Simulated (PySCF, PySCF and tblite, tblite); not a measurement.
# C₆H₁₀O: a path driven as ring inversion, and NMR exchange, part 3 of 4

PySCF and tblite. Atoms count from 0. Earlier steps stand in the parts before.

## 18. Kinetics and line shapes

What the job is given:

```
{"job": {"smiles": "C=C1CCCOC1", "charge": 0, "mult": 1, "motion": "ring", "what": "6-membered ring", "atoms": [1, 2, 3, 4, 5, 6], "ring": [1, 2, 3, 4, 5, 6], "study": "path", "level": {"kind": "nmr", "xc": "PBE", "basis": "pcSseg-1"}, "fields": [80, 270, 400], "first": 5, "seed": 625, "kind": "path"}, "charge": 0, "multiplicity": 1}
C      2.317270     0.082756    -0.094092
C      1.024252     0.165977     0.164338
C      0.182613    -0.994094     0.614291
C     -1.044889    -1.098349    -0.295697
C     -1.751583     0.255983    -0.345346
O     -0.899473     1.270963    -0.820415
C      0.235394     1.440344     0.004890
H      2.859952    -0.839804     0.028268
H      2.887085     0.933953    -0.425896
H     -0.148744    -0.817814     1.643109
H      0.758680    -1.920277     0.594895
H     -0.724872    -1.366726    -1.304266
H     -1.733007    -1.862236     0.068876
H     -2.595772     0.232046    -1.037978
H     -2.122634     0.517359     0.659892
H      0.833898     2.221122    -0.467560
H     -0.085167     1.790826     1.002780
```

Output:

```text
stationary points (kcal/mol above the start)
  n  kind          group   xTB      DFT    lowest mode
  0  minimum      C1       0.00     0.00     104.4
  1  saddle       C1       4.71     7.37    -105.6
  2  intermediate C1       3.60     5.82      64.6
  3  intermediate C1       2.69     4.34      33.7
  4  saddle       C1       4.23     5.42     -85.6
  5  intermediate C1       3.60     5.81      64.8
  6  saddle       C1       4.71     7.35    -104.3
  7  minimum      C1      -0.00     0.00     104.5

GFN2-xTB energies: T/K, barrier G, reaction G (kcal/mol), k forward, k back (1/s)
 150.00     4.18     0.00   1.06e+06   1.07e+06
 200.00     4.22     0.00   4.04e+07   4.07e+07
 250.00     4.29     0.00    3.6e+08   3.63e+08
 298.15     4.37     0.00   1.48e+09   1.49e+09
 350.00     4.47     0.00   4.41e+09   4.43e+09
 400.00     4.58     0.00   9.64e+09   9.68e+09
 500.00     4.85     0.00   2.87e+10   2.88e+10

PBE/pcSseg-1 + D3(BJ) energies: T/K, barrier G, reaction G (kcal/mol), k forward, k back (1/s)
 150.00     6.84     0.00        171        173
 200.00     6.89     0.00   6.31e+04   6.37e+04
 250.00     6.95     0.00   2.19e+06    2.2e+06
 298.15     7.03     0.00   2.16e+07   2.17e+07
 350.00     7.13     0.00   1.25e+08   1.25e+08
 400.00     7.25     0.00   4.38e+08   4.39e+08
 500.00     7.52     0.00   2.51e+09   2.52e+09
```

Barriers by level (kcal/mol; entropies in cal/(mol K)). Zero-point and thermal terms come from xTB in every row. ΔG‡ leaves symmetry out; the rate counts one path and all 3 saddles; effective ΔG‡, where given, is the barrier that would give that rate by Eyring's equation alone:

```tsv
level	ΔE‡	with zero-point	ΔH‡	ΔS‡	ΔG‡ (298 K)	ΔE of reaction	k at 298 K (1/s)	effective ΔG‡
GFN2-xTB	4.71	4.19	3.94	-1.4	4.37	0.00	1.5e+09	4.94
PBE/pcSseg-1 + D3(BJ)	7.37	6.86	6.61	-1.4	7.03	0.00	2.2e+07	7.45
```

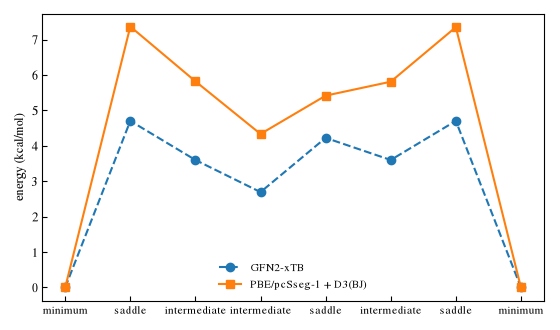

The xTB stationary points, at both levels.

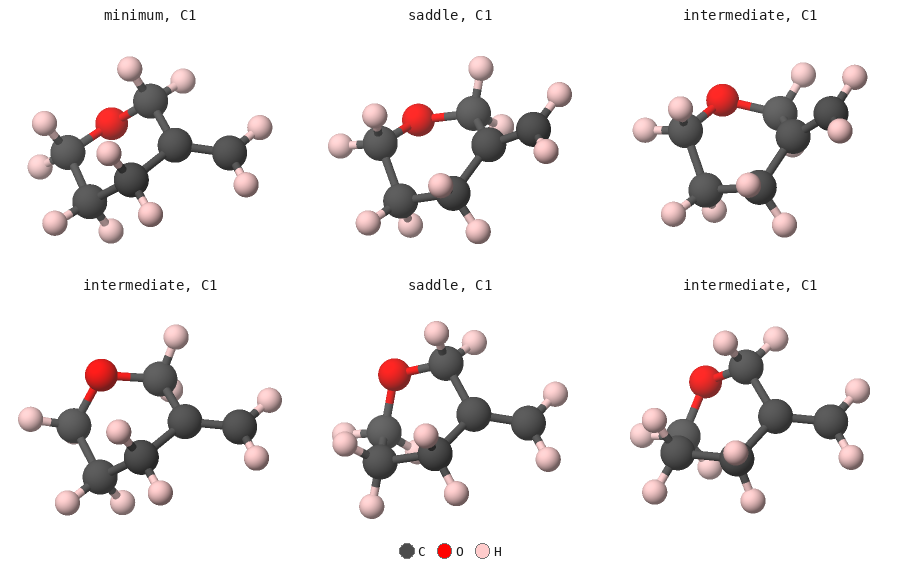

The stationary points in order.

Sites that the driver pairs across this motion, and where their lines would merge (no couplings; faster rotations or exchange between molecules can average them sooner):

```tsv
nucleus	sites: shielding (ppm)	proton frequency (MHz)	spread (Hz)	coalescence (K)	lines at 298 K
1H	H13: 27.38; H14: 28.03	80	52	148	1
1H	H13: 27.38; H14: 28.03	270	176	156	1
1H	H13: 27.38; H14: 28.03	400	262	158	1
1H	H11: 29.82; H12: 30.05	80	19	141	1
1H	H11: 29.82; H12: 30.05	270	63	149	1
1H	H11: 29.82; H12: 30.05	400	93	151	1
1H	H9: 29.34; H10: 29.18	80	12	139	1
1H	H9: 29.34; H10: 29.18	270	42	146	1
1H	H9: 29.34; H10: 29.18	400	62	149	1
1H	H15: 27.26; H16: 27.40	80	12	139	1
1H	H15: 27.26; H16: 27.40	270	40	146	1
1H	H15: 27.26; H16: 27.40	400	59	148	1
```

## 19. Shieldings, start: PBE/pcSseg-1

What the job is given:

```
{"job": {"kind": "nmr", "xc": "PBE", "basis": "pcSseg-1", "scf": {"guess": "huckel", "damp": 0.2}, "pop": false}, "charge": 0, "multiplicity": 1}
C      2.317270     0.082756    -0.094092
C      1.024252     0.165977     0.164338
C      0.182613    -0.994094     0.614291
C     -1.044889    -1.098349    -0.295697
C     -1.751583     0.255983    -0.345346
O     -0.899473     1.270963    -0.820415
C      0.235394     1.440344     0.004890
H      2.859952    -0.839804     0.028268
H      2.887085     0.933953    -0.425896
H     -0.148744    -0.817814     1.643109
H      0.758680    -1.920277     0.594895
H     -0.724872    -1.366726    -1.304266
H     -1.733007    -1.862236     0.068876
H     -2.595772     0.232046    -1.037978
H     -2.122634     0.517359     0.659892
H      0.833898     2.221122    -0.467560
H     -0.085167     1.790826     1.002780
```

Output:

```text
damping 0.20 in the first 6 cycles
final grid: 132176 points
cycle   1  E = -300.0098435745  dE =  5.910e+00  |g| = 5.857e+00  |ddm| = 6.862e+00
cycle   2  E = -276.4223225152  dE =  2.359e+01  |g| = 9.644e+00  |ddm| = 3.150e+01
cycle   3  E = -226.8873077050  dE =  4.954e+01  |g| = 1.314e+01  |ddm| = 3.526e+01
cycle   4  E = -179.3305357132  dE =  4.756e+01  |g| = 1.853e+01  |ddm| = 2.976e+01
cycle   5  E = -210.3816974333  dE = -3.105e+01  |g| = 1.305e+01  |ddm| = 2.922e+01
cycle   6  E = -141.6988877676  dE =  6.868e+01  |g| = 2.282e+01  |ddm| = 2.406e+01
cycle   7  E = -137.3733180625  dE =  4.326e+00  |g| = 1.826e+01  |ddm| = 3.033e+01
cycle   8  E = -238.7244078201  dE = -1.014e+02  |g| = 1.155e+01  |ddm| = 4.147e+01
cycle   9  E = -262.8130018843  dE = -2.409e+01  |g| = 9.542e+00  |ddm| = 4.950e+01
cycle  10  E = -274.4468537273  dE = -1.163e+01  |g| = 8.983e+00  |ddm| = 5.501e+01
cycle  11  E = -294.9079067418  dE = -2.046e+01  |g| = 6.006e+00  |ddm| = 4.774e+01
cycle  12  E = -308.5426407057  dE = -1.363e+01  |g| = 1.860e+00  |ddm| = 1.847e+01
cycle  13  E = -308.4931940152  dE =  4.945e-02  |g| = 1.856e+00  |ddm| = 3.708e+00
cycle  14  E = -309.3610720312  dE = -8.679e-01  |g| = 4.781e-01  |ddm| = 2.358e+00
cycle  15  E = -309.3922790373  dE = -3.121e-02  |g| = 2.954e-01  |ddm| = 5.591e-01
cycle  16  E = -309.4125906861  dE = -2.031e-02  |g| = 8.497e-02  |ddm| = 3.245e-01
cycle  17  E = -309.4142451736  dE = -1.654e-03  |g| = 2.271e-02  |ddm| = 8.549e-02
cycle  18  E = -309.4143378514  dE = -9.268e-05  |g| = 1.108e-02  |ddm| = 2.957e-02
cycle  19  E = -309.4143689830  dE = -3.113e-05  |g| = 2.811e-03  |ddm| = 1.274e-02
cycle  20  E = -309.4143707699  dE = -1.787e-06  |g| = 6.510e-04  |ddm| = 2.802e-03
cycle  21  E = -309.4143708266  dE = -5.675e-08  |g| = 3.578e-04  |ddm| = 9.222e-04
cycle  22  E = -309.4143708563  dE = -2.963e-08  |g| = 8.239e-05  |ddm| = 4.298e-04
cycle  23  E = -309.4143708578  dE = -1.574e-09  |g| = 1.833e-05  |ddm| = 8.978e-05
cycle  24  E = -309.4143708579  dE = -3.115e-11  |g| = 1.472e-05  |ddm| = 4.826e-05
converged SCF energy = -309.4143708579

GIAO shielding tensors (ppm)
atom      isotropic    diamagn.    paramagn.     s11        s22        s33       span
  0 C       70.018     250.606    -180.588    -22.491     91.329    141.216    163.708
  1 C       28.340     264.423    -236.083    -88.953      9.845    164.127    253.080
  2 C      143.376     246.352    -102.976    137.094    142.269    150.766     13.672
  3 C      147.030     248.401    -101.371    139.848    147.150    154.092     14.244
  4 C      107.885     245.343    -137.458     82.212     95.948    145.497     63.285
  5 O      260.393     395.169    -134.776    214.921    278.802    287.457     72.537
  6 C      102.801     243.170    -140.368     82.949     89.159    136.296     53.346
  7 H       26.637      30.997      -4.360     23.739     25.734     30.438      6.699
  8 H       26.627      30.575      -3.948     23.749     25.648     30.483      6.734
  9 H       29.336      30.473      -1.136     26.754     27.511     33.744      6.989
 10 H       29.181      31.542      -2.361     25.468     28.080     33.995      8.528
 11 H       29.815      30.870      -1.055     26.348     28.487     34.610      8.262
 12 H       30.048      29.738       0.309     26.109     28.011     36.023      9.914
 13 H       27.376      28.372      -0.996     23.105     26.805     32.219      9.114
 14 H       28.030      29.630      -1.600     23.264     28.181     32.645      9.381
 15 H       27.257      30.053      -2.796     23.582     26.819     31.370      7.788
 16 H       27.405      29.201      -1.797     23.746     26.994     31.474      7.728
```

It took 48 s on 1 thread of Intel Xeon Platinum 8488C, shared host; peak memory 0.64 GiB.

Key values: HOMO -5.70 eV, LUMO -0.75 eV; dipole 1.35 D.

## 20. Single-point energy, saddle of leg 4: PBE/pcSseg-1

What the job is given:

```
{"job": {"kind": "sp", "xc": "PBE", "basis": "pcSseg-1", "scf": {"guess": "huckel", "damp": 0.2}, "pop": false}, "charge": 0, "multiplicity": 1}
C      2.265842     0.370066     0.079469
C      0.950808     0.233715     0.170515
C      0.319816    -1.136005     0.233406
C     -1.206422    -1.085211     0.195242
C     -1.630837     0.082281    -0.689012
O     -1.304392     1.297285    -0.060516
C      0.075007     1.462145     0.214636
H      2.920284    -0.484498     0.067073
H      2.736452     1.336608     0.025736
H      0.659193    -1.649011     1.137155
H      0.685469    -1.714857    -0.619655
H     -1.611756    -2.024180    -0.182174
H     -1.608566    -0.911966     1.195405
H     -1.147835     0.006998    -1.675916
H     -2.714036     0.111466    -0.824200
H      0.481711     2.205632    -0.488284
H      0.129260     1.899531     1.221119
```

Output:

```text
damping 0.20 in the first 6 cycles
final grid: 132176 points
cycle   1  E = -299.7146973934  dE =  6.178e+00  |g| = 5.997e+00  |ddm| = 6.937e+00
cycle   2  E = -272.3821292914  dE =  2.733e+01  |g| = 1.001e+01  |ddm| = 3.817e+01
cycle   3  E = -202.8145053001  dE =  6.957e+01  |g| = 1.549e+01  |ddm| = 3.895e+01
cycle   4  E = -194.4573476711  dE =  8.357e+00  |g| = 1.835e+01  |ddm| = 2.518e+01
cycle   5  E = -195.6654593877  dE = -1.208e+00  |g| = 1.414e+01  |ddm| = 3.011e+01
cycle   6  E = -104.2482592724  dE =  9.142e+01  |g| = 2.331e+01  |ddm| = 2.976e+01
cycle   7  E = -53.0561458476  dE =  5.119e+01  |g| = 2.128e+01  |ddm| = 2.701e+01
cycle   8  E = -253.9835930330  dE = -2.009e+02  |g| = 1.074e+01  |ddm| = 4.763e+01
cycle   9  E = -273.3252388098  dE = -1.934e+01  |g| = 9.989e+00  |ddm| = 5.048e+01
cycle  10  E = -305.2575368305  dE = -3.193e+01  |g| = 3.785e+00  |ddm| = 2.915e+01
cycle  11  E = -298.7359486047  dE =  6.522e+00  |g| = 5.402e+00  |ddm| = 1.150e+01
cycle  12  E = -308.5536100619  dE = -9.818e+00  |g| = 2.094e+00  |ddm| = 9.130e+00
cycle  13  E = -309.2591372744  dE = -7.055e-01  |g| = 7.903e-01  |ddm| = 1.826e+00
cycle  14  E = -309.2841334484  dE = -2.500e-02  |g| = 6.768e-01  |ddm| = 1.012e+00
cycle  15  E = -309.3909146149  dE = -1.068e-01  |g| = 2.185e-01  |ddm| = 6.838e-01
cycle  16  E = -309.3999704431  dE = -9.056e-03  |g| = 1.053e-01  |ddm| = 2.788e-01
cycle  17  E = -309.4023754541  dE = -2.405e-03  |g| = 3.748e-02  |ddm| = 1.266e-01
cycle  18  E = -309.4027519177  dE = -3.765e-04  |g| = 5.394e-03  |ddm| = 4.525e-02
cycle  19  E = -309.4027584785  dE = -6.561e-06  |g| = 1.652e-03  |ddm| = 8.801e-03
cycle  20  E = -309.4027591802  dE = -7.017e-07  |g| = 5.460e-04  |ddm| = 2.787e-03
cycle  21  E = -309.4027592470  dE = -6.685e-08  |g| = 1.792e-04  |ddm| = 5.892e-04
cycle  22  E = -309.4027592552  dE = -8.172e-09  |g| = 5.693e-05  |ddm| = 2.362e-04
cycle  23  E = -309.4027592557  dE = -5.025e-10  |g| = 3.592e-05  |ddm| = 6.331e-05
cycle  24  E = -309.4027592560  dE = -2.490e-10  |g| = 1.011e-05  |ddm| = 3.563e-05
converged SCF energy = -309.4027592560
```

Run time: 39 s. Hardware: 1 thread of Intel Xeon Platinum 8488C, shared host; peak memory 0.47 GiB.

This run: HOMO -5.31 eV, LUMO -0.93 eV; dipole 1.31 D.

Single-point energy, saddle of leg 1: PBE/pcSseg-1:

What the job is given:

```
{"job": {"kind": "sp", "xc": "PBE", "basis": "pcSseg-1", "scf": {"guess": "huckel", "damp": 0.2}, "pop": false}, "charge": 0, "multiplicity": 1}
C      2.182958     0.291057     0.655907
C      0.971303     0.162827     0.134854
C      0.251165    -1.163072     0.173548
C     -1.177090    -1.073614    -0.360192
C     -1.749501     0.288806     0.015570
O     -1.094435     1.297487    -0.713256
C      0.305663     1.355478    -0.507329
H      2.694556    -0.544492     1.101808
H      2.711369     1.228726     0.646428
H      0.229545    -1.504664     1.212493
H      0.822697    -1.901858    -0.394409
H     -1.184264    -1.152212    -1.449171
H     -1.789970    -1.877326     0.048328
H     -2.802370     0.373291    -0.261434
H     -1.648990     0.457261     1.099313
H      0.748101     1.514812    -1.500413
H      0.529264     2.247491     0.097954
```

Output:

```text
damping 0.20 in the first 6 cycles
final grid: 132176 points
cycle   1  E = -299.7078354075  dE =  6.185e+00  |g| = 6.000e+00  |ddm| = 6.939e+00
cycle   2  E = -272.2186825893  dE =  2.749e+01  |g| = 1.002e+01  |ddm| = 3.834e+01
cycle   3  E = -202.6546438435  dE =  6.956e+01  |g| = 1.549e+01  |ddm| = 3.908e+01
cycle   4  E = -194.4799558862  dE =  8.175e+00  |g| = 1.835e+01  |ddm| = 2.511e+01
cycle   5  E = -195.6784168822  dE = -1.198e+00  |g| = 1.414e+01  |ddm| = 3.012e+01
cycle   6  E = -104.2080617630  dE =  9.147e+01  |g| = 2.332e+01  |ddm| = 2.977e+01
cycle   7  E = -53.0501053722  dE =  5.116e+01  |g| = 2.128e+01  |ddm| = 2.701e+01
cycle   8  E = -253.9650790761  dE = -2.009e+02  |g| = 1.075e+01  |ddm| = 4.758e+01
cycle   9  E = -273.3694526991  dE = -1.940e+01  |g| = 9.979e+00  |ddm| = 5.054e+01
cycle  10  E = -305.3118925610  dE = -3.194e+01  |g| = 3.765e+00  |ddm| = 2.933e+01
cycle  11  E = -298.8076806323  dE =  6.504e+00  |g| = 5.368e+00  |ddm| = 1.145e+01
cycle  12  E = -308.5505260284  dE = -9.743e+00  |g| = 2.099e+00  |ddm| = 9.087e+00
cycle  13  E = -309.2623572361  dE = -7.118e-01  |g| = 7.786e-01  |ddm| = 1.805e+00
cycle  14  E = -309.2839044938  dE = -2.155e-02  |g| = 6.779e-01  |ddm| = 1.008e+00
cycle  15  E = -309.3905452781  dE = -1.066e-01  |g| = 2.215e-01  |ddm| = 6.866e-01
cycle  16  E = -309.3999081975  dE = -9.363e-03  |g| = 1.060e-01  |ddm| = 2.813e-01
cycle  17  E = -309.4023434269  dE = -2.435e-03  |g| = 3.767e-02  |ddm| = 1.270e-01
cycle  18  E = -309.4027237038  dE = -3.803e-04  |g| = 5.369e-03  |ddm| = 4.534e-02
cycle  19  E = -309.4027302323  dE = -6.529e-06  |g| = 1.624e-03  |ddm| = 8.706e-03
cycle  20  E = -309.4027309103  dE = -6.781e-07  |g| = 5.450e-04  |ddm| = 2.759e-03
cycle  21  E = -309.4027309773  dE = -6.700e-08  |g| = 1.739e-04  |ddm| = 5.829e-04
cycle  22  E = -309.4027309848  dE = -7.439e-09  |g| = 6.374e-05  |ddm| = 2.336e-04
cycle  23  E = -309.4027309854  dE = -6.454e-10  |g| = 3.954e-05  |ddm| = 6.964e-05
cycle  24  E = -309.4027309857  dE = -3.073e-10  |g| = 1.001e-05  |ddm| = 3.858e-05
converged SCF energy = -309.4027309857
```

Wall time 40 s (1 thread of Intel Xeon Platinum 8488C, shared host); peak memory 0.48 GiB.

In short: HOMO -5.30 eV, LUMO -0.93 eV; dipole 1.31 D.

## 21. Single-point energy, minimum 1: PBE/pcSseg-1

What the job is given:

```
{"job": {"kind": "sp", "xc": "PBE", "basis": "pcSseg-1", "scf": {"guess": "huckel", "damp": 0.2}, "pop": false}, "charge": 0, "multiplicity": 1}
C      2.056470     0.367389     0.894616
C      0.980550     0.162492     0.153435
C      0.289908    -1.173221     0.051517
C     -1.155614    -0.985161    -0.417788
C     -1.688373     0.316679     0.172102
O     -1.036425     1.448670    -0.365369
C      0.338359     1.248158    -0.662583
H      2.508541    -0.427203     1.464519
H      2.534743     1.329965     0.949519
H      0.308983    -1.663785     1.026963
H      0.833862    -1.813801    -0.648634
H     -1.203265    -0.922292    -1.506607
H     -1.777459    -1.821507    -0.098437
H     -2.749269     0.455630    -0.052224
H     -1.559915     0.296084     1.266729
H      0.439691     0.989353    -1.730499
H      0.829257     2.210975    -0.497371
```

Output:

```text
damping 0.20 in the first 6 cycles
final grid: 132176 points
cycle   1  E = -299.6100824370  dE =  6.286e+00  |g| = 6.005e+00  |ddm| = 6.895e+00
cycle   2  E = -274.2232371088  dE =  2.539e+01  |g| = 9.828e+00  |ddm| = 3.310e+01
cycle   3  E = -227.1587693855  dE =  4.706e+01  |g| = 1.338e+01  |ddm| = 3.557e+01
cycle   4  E = -176.3922445416  dE =  5.077e+01  |g| = 1.975e+01  |ddm| = 2.995e+01
cycle   5  E = -212.3279564754  dE = -3.594e+01  |g| = 1.288e+01  |ddm| = 2.782e+01
cycle   6  E = -131.7076848863  dE =  8.062e+01  |g| = 2.358e+01  |ddm| = 2.340e+01
cycle   7  E = -136.2751051915  dE = -4.567e+00  |g| = 1.819e+01  |ddm| = 3.436e+01
cycle   8  E = -236.8801469542  dE = -1.006e+02  |g| = 1.180e+01  |ddm| = 4.324e+01
cycle   9  E = -260.7884940788  dE = -2.391e+01  |g| = 1.004e+01  |ddm| = 4.889e+01
cycle  10  E = -277.7944134635  dE = -1.701e+01  |g| = 8.689e+00  |ddm| = 5.490e+01
cycle  11  E = -287.3995890047  dE = -9.605e+00  |g| = 7.468e+00  |ddm| = 5.749e+01
cycle  12  E = -308.9504674750  dE = -2.155e+01  |g| = 1.409e+00  |ddm| = 4.134e+01
cycle  13  E = -305.9461639800  dE =  3.004e+00  |g| = 3.021e+00  |ddm| = 1.188e+01
cycle  14  E = -309.2986268012  dE = -3.352e+00  |g| = 6.115e-01  |ddm| = 1.179e+01
cycle  15  E = -309.3593497545  dE = -6.072e-02  |g| = 4.233e-01  |ddm| = 1.038e+00
cycle  16  E = -309.4026404368  dE = -4.329e-02  |g| = 9.446e-02  |ddm| = 4.420e-01
cycle  17  E = -309.4038745524  dE = -1.234e-03  |g| = 7.039e-02  |ddm| = 1.598e-01
cycle  18  E = -309.4049533408  dE = -1.079e-03  |g| = 1.299e-02  |ddm| = 6.583e-02
cycle  19  E = -309.4049837378  dE = -3.040e-05  |g| = 7.374e-03  |ddm| = 1.791e-02
cycle  20  E = -309.4049950539  dE = -1.132e-05  |g| = 2.470e-03  |ddm| = 7.409e-03
cycle  21  E = -309.4049964254  dE = -1.372e-06  |g| = 8.930e-04  |ddm| = 2.828e-03
cycle  22  E = -309.4049966316  dE = -2.061e-07  |g| = 1.385e-04  |ddm| = 9.310e-04
cycle  23  E = -309.4049966348  dE = -3.206e-09  |g| = 7.512e-05  |ddm| = 2.343e-04
cycle  24  E = -309.4049966361  dE = -1.274e-09  |g| = 3.400e-05  |ddm| = 1.174e-04
cycle  25  E = -309.4049966364  dE = -2.852e-10  |g| = 7.176e-06  |ddm| = 3.828e-05
converged SCF energy = -309.4049966364
```

Wall time 42 s (1 thread of Intel Xeon Platinum 8488C, shared host); peak memory 0.48 GiB.

This run: HOMO -5.41 eV, LUMO -0.87 eV; dipole 1.59 D.

**Single-point energy, minimum 2: PBE/pcSseg-1**

What the job is given:

```
{"job": {"kind": "sp", "xc": "PBE", "basis": "pcSseg-1", "scf": {"guess": "huckel", "damp": 0.2}, "pop": false}, "charge": 0, "multiplicity": 1}
C      2.339478     0.166272     0.026291
C      1.030057     0.179597     0.203303
C      0.210957    -1.016973     0.585997
C     -1.003933    -1.087371    -0.342363
C     -1.818331     0.217087    -0.224302
O     -1.132094     1.231377     0.474482
C      0.182679     1.415148     0.006850
H      2.918395    -0.731833     0.156839
H      2.883397     1.053426    -0.250855
H     -0.136976    -0.891925     1.615631
H      0.801667    -1.931034     0.526027
H     -0.654202    -1.221091    -1.368024
H     -1.627881    -1.943567    -0.085826
H     -2.092640     0.580527    -1.227778
H     -2.735300     0.058438     0.347265
H      0.170788     1.692358    -1.061556
H      0.584766     2.259093     0.573090
```

Output:

```text
damping 0.20 in the first 6 cycles
final grid: 132176 points
cycle   1  E = -300.0848109372  dE =  5.829e+00  |g| = 5.799e+00  |ddm| = 6.566e+00
cycle   2  E = -273.2289688632  dE =  2.686e+01  |g| = 9.992e+00  |ddm| = 3.582e+01
cycle   3  E = -222.7998286515  dE =  5.043e+01  |g| = 1.331e+01  |ddm| = 3.680e+01
cycle   4  E = -179.3633418982  dE =  4.344e+01  |g| = 1.849e+01  |ddm| = 2.439e+01
cycle   5  E = -211.6270093662  dE = -3.226e+01  |g| = 1.285e+01  |ddm| = 2.840e+01
cycle   6  E = -145.1128455023  dE =  6.651e+01  |g| = 2.224e+01  |ddm| = 2.653e+01
cycle   7  E = -128.2350456825  dE =  1.688e+01  |g| = 1.892e+01  |ddm| = 2.469e+01
cycle   8  E = -238.8238444371  dE = -1.106e+02  |g| = 1.188e+01  |ddm| = 3.821e+01
cycle   9  E = -265.2385627093  dE = -2.641e+01  |g| = 9.236e+00  |ddm| = 4.191e+01
cycle  10  E = -274.0095490823  dE = -8.771e+00  |g| = 8.236e+00  |ddm| = 3.261e+01
cycle  11  E = -297.8696783885  dE = -2.386e+01  |g| = 5.424e+00  |ddm| = 2.675e+01
cycle  12  E = -308.2020322040  dE = -1.033e+01  |g| = 2.101e+00  |ddm| = 1.497e+01
cycle  13  E = -308.7994240930  dE = -5.974e-01  |g| = 1.537e+00  |ddm| = 4.319e+00
cycle  14  E = -309.3179571315  dE = -5.185e-01  |g| = 5.961e-01  |ddm| = 1.964e+00
cycle  15  E = -309.3870228194  dE = -6.907e-02  |g| = 2.986e-01  |ddm| = 6.891e-01
cycle  16  E = -309.4055393505  dE = -1.852e-02  |g| = 8.700e-02  |ddm| = 3.180e-01
cycle  17  E = -309.4073078180  dE = -1.768e-03  |g| = 2.514e-02  |ddm| = 8.590e-02
cycle  18  E = -309.4074498118  dE = -1.420e-04  |g| = 1.349e-02  |ddm| = 4.163e-02
cycle  19  E = -309.4074906819  dE = -4.087e-05  |g| = 3.559e-03  |ddm| = 1.776e-02
cycle  20  E = -309.4074932118  dE = -2.530e-06  |g| = 1.305e-03  |ddm| = 4.257e-03
cycle  21  E = -309.4074935875  dE = -3.757e-07  |g| = 2.856e-04  |ddm| = 1.205e-03
cycle  22  E = -309.4074936049  dE = -1.742e-08  |g| = 6.473e-05  |ddm| = 2.668e-04
cycle  23  E = -309.4074936044  dE =  4.821e-10  |g| = 8.031e-05  |ddm| = 1.449e-04
cycle  24  E = -309.4074936060  dE = -1.537e-09  |g| = 6.183e-06  |ddm| = 7.753e-05
cycle  25  E = -309.4074936060  dE =  6.821e-13  |g| = 6.163e-06  |ddm| = 1.154e-05
converged SCF energy = -309.4074936060
```

Wall time 41 s (1 thread of Intel Xeon Platinum 8488C, shared host); peak memory 0.48 GiB.

This run: HOMO -5.67 eV, LUMO -0.67 eV; dipole 1.15 D.

(Part 3 of 4 ends here.)
